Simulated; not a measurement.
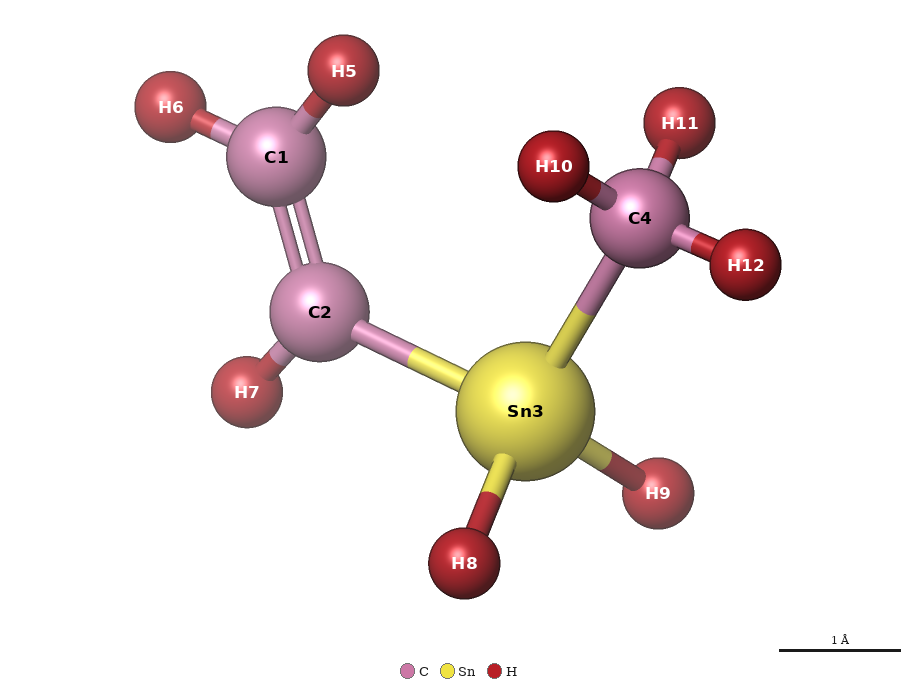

Orthographic view. Atoms fade into the background with distance from the viewer. Computed geometry: PBE-D4/def2-SVP optimisation. No frequency run is at hand to confirm it as a minimum.

Write a Z-matrix (Å, degrees) in the order of the atom numbers, with these reference atoms: 2 to 1; 3 to 2, 1; 4 to 3, 2, 1; 5 to 1, 2, 3; 6 to 1, 5, 2; 7 to 2, 1, 5; 8 to 3, 2, 7; 9 to 3, 8, 2; 10 to 4, 3, 9; 11 to 4, 10, 3; 12 to 4, 11, 10.

```
C  
C    1   1.346
Sn   2   2.158   1   122.6
C    3   2.170   2   107.8   1    -1.6
H    1   1.105   2   122.5   3     0.0
H    1   1.106   5   115.5   2   180.0
H    2   1.106   1   118.9   5   180.0
H    3   1.735   2   109.9   7   -61.0
H    3   1.735   8   108.1   2  -120.0
H    4   1.107   3   109.9   9   179.5
H    4   1.107  10   109.1   3   120.4
H    4   1.107  11   109.0  10  -118.9
```

The calculation behind this (12 atoms in its input) needed 7.5 s (wall time) on 4 threads of Intel Xeon Platinum 8581C. The host was shared, so the time is rough. The program was a development build.
